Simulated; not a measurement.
# Structure of ScI₃

ScI₃, cubic, space group Pm3̄m (No. 221), a = 5.676 Å. This is the relaxed structure, by PBEsol.

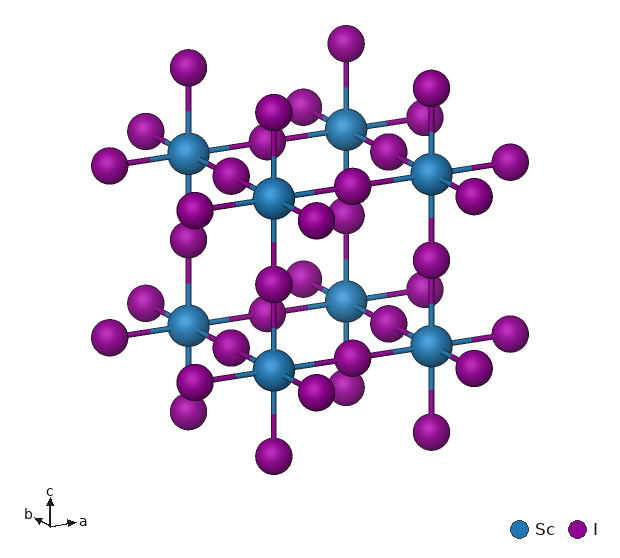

Atoms beyond the cell are drawn where they complete the neighbours of those inside.

**By how many I atoms is Sc surrounded, and in which shape?** Six I, at the corners of a regular octahedron, 2.84 Å away.

**And seen from I: to which atoms is it bound?** To two Sc.

**Which formula do these two numbers give?** Each Sc has 6 bonds to I and each I has 2 to Sc, so there are 6/2 = 3 I for each Sc: ScI₃.

The structure was constructed for the calculation and doesn't come from an experiment.

The run (cell relaxation, PBEsol, ScI3, 4 atoms, k-mesh 4×4×4, cutoff 420 eV) took 2.3 s on 4 threads of Intel Xeon 6975P-C (Granite Rapids), shared host.
